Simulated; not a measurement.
# Ag/LiH/TiAl: predicting the conductance of a thicker barrier

**Method.** Plane waves with PAW datasets, PBE. Interfaces are relaxed in a short slab (with D3(BJ) where the barrier is layered), set between ideal electrode layers that go on as semi-infinite leads, and the zero-bias conductance G at 300 K comes from T(E) on a typed mesh. The error is the largest of the program's estimates from energy step, mesh, the leads' potential steps and neutrality; its separate bound for narrow resonances between the energies solved isn't counted and can be far larger. The lower electrode is Ag (fcc 001), the upper TiAl (L1_0 001) and the barrier LiH (rock salt 001), on a net of side 2.934 Å; d is the distance between the electrodes' last planes.

The runs shown:

```
planes in the barrier  d (Å)  G (S/m²)  error (%)  lead step (meV)
                    2   7.30   5.41e12         81                8
                    3   9.31   1.39e12         19                8
                    4  11.32   3.87e11         20                8
                    5  13.33   1.15e11         22                8
```

Task: A further run has 6 planes, d = 15.33 Å. Fit G ∝ exp(−βd) to the rows shown and predict its conductance.

Working: Take y = ln G: 29.32, 27.96, 26.68 and 25.47. The means are d = 10.31 Å and y = 27.36; Σ(Δd Δy) = −12.90 and Σ(Δd)² = 20.20, so the slope is −0.639 Å⁻¹ (β = 0.639 Å⁻¹). At d = 15.33 Å, y = 27.36 − 0.639 × 5.02 = 24.15, or G = 3.09e10 S/m².

**The withheld run.** The run gave 3.55e10 S/m², with an error estimate of 25 % and a lead step of 8 meV. The prediction is 0.87 times that, too low by 13 %. That lies within the runs' own error estimates, carried through the fit.

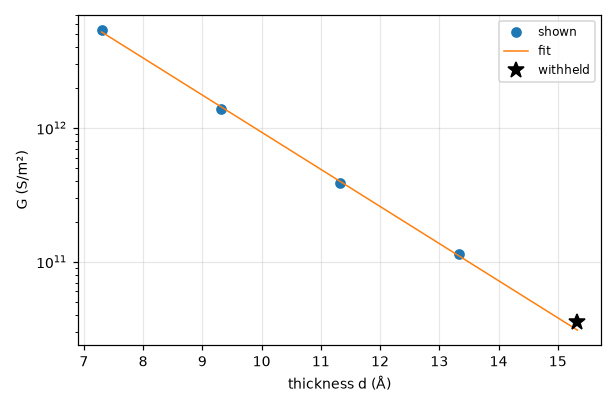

Fit and withheld run.

Caveats: The interfaces are ideal, one cell wide, strained to a common net and relaxed from one registry with their symmetry kept. PBE's gaps are too small, so true decay constants are likely larger where the Fermi level lies deep in a gap. No spin-orbit coupling, phonons, disorder or image charges enter. The rows shown are chosen by tests on error estimates (under 100 to 120 %), lead steps (under 150 meV, though the program warns over 25), intact interfaces and, for fits, a steady trend in the rows shown; the data set holds 414 series of this kind, and not all pass.

Wall times in the study that this comes from, which may hold more runs than are used here (PBE, cutoff 420 eV), all on 4 threads of Arm Neoverse V2, shared host:

| run | formula | atoms | k-mesh | wall time |
| --- | --- | --- | --- | --- |
| cell relaxation | Ag | 2 | 12×12×8 | 2.6 s |
| cell relaxation | TiAl | 2 | 12×12×8 | 2.6 s |
| relaxation of atoms | Li2TiAlAg2H2 | 16 | 8×8×1 | 33 s |
| SCF and transmission | Li2Ti8Al7Ag8H2 | 27 | 10×10×1 | 2.5 min |
| SCF and transmission | Li3Ti8Al7Ag8H3 | 29 | 10×10×1 | 2.7 min |
| SCF and transmission | Li4Ti8Al7Ag8H4 | 31 | 10×10×1 | 2.8 min |
| SCF and transmission | Li5Ti8Al7Ag8H5 | 33 | 10×10×1 | 3 min |
| SCF and transmission | Li6Ti8Al7Ag8H6 | 35 | 10×10×1 | 3.1 min |

[Logs are printed without paths, hosts, clocks, repeated set-up lines and the standing remarks that a program may print on its own settings, such as how far it seeks lower states.]
